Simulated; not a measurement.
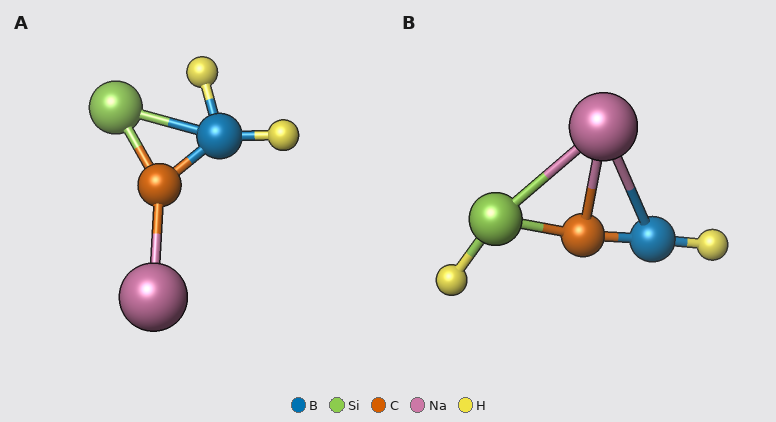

2 stationary structures of one formula. Geometries: PBE0-D4/def2-TZVP. Electronic energies: RHF-CCSD(T) (frozen core)/def2-TZVPP, without zero-point energy. No frequency run is at hand to confirm each as a minimum.

**Which structure is the most stable?**

A is lowest (Cs); B lies 0.183 eV above it (Cs).

Time and hardware: of two timed runs behind this (CCSD(T)/def2-TZVPP), the shorter took 34 s of wall time and the longer 38 s, on 2 threads of Intel Xeon Platinum 8259CL. Shared hosts; development build.
